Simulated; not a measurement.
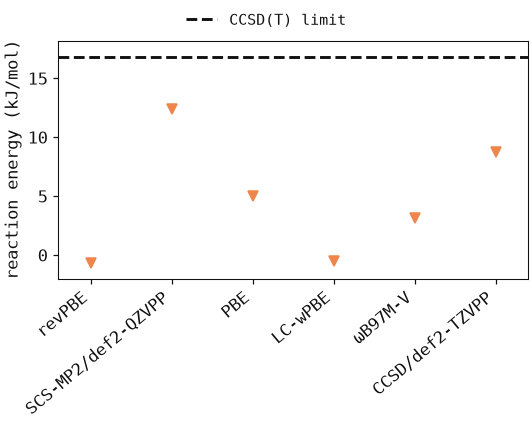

Electronic reaction energy of C₂H₇GeN (C[N](C)[GeH]) [singlet] + H₂O (O) → GeH₂O ([OH][GeH]) [singlet] + C₂H₇N (CNC) (SMILES in brackets) at several levels (functionals in def2-TZVPP unless a basis is named), isolated molecules at PBE0-D4 triple-zeta geometries, minima by their frequencies, no zero-point or thermal terms. The line is frozen-core CCSD(T) at the basis limit (MP2 extrapolated from triple and quadruple zeta, plus CCSD(T) less MP2 in a smaller set). No dispersion term is added to revPBE, PBE and LC-wPBE. The distance of SCS-MP2/def2-QZVPP and CCSD/def2-TZVPP to the limit includes basis error.

Question: What do zero-point energy and temperature add?

Answer: Zero-point change 4.9 kJ/mol; at 298.15 K and 1 bar the CCSD(T) limit plus thermal terms gives an enthalpy of reaction of 19.1 and a free energy of 13.5 kJ/mol (harmonic PBE0-D4 modes, ideal gas).

Question: Give the values.

Answer:
```tsv
level	kJ/mol	less CCSD(T) limit
revPBE	−0.6	−17.4
SCS-MP2/def2-QZVPP	12.4	−4.4
PBE	5.0	−11.8
LC-wPBE	−0.5	−17.3
ωB97M-V	3.1	−13.7
CCSD/def2-TZVPP	8.7	−8.1
CCSD(T) limit	16.8	0.0
```

Caveats: no scalar relativity up to krypton; outer-core shells are correlated without core-valence functions, which makes the correlated values less sure.
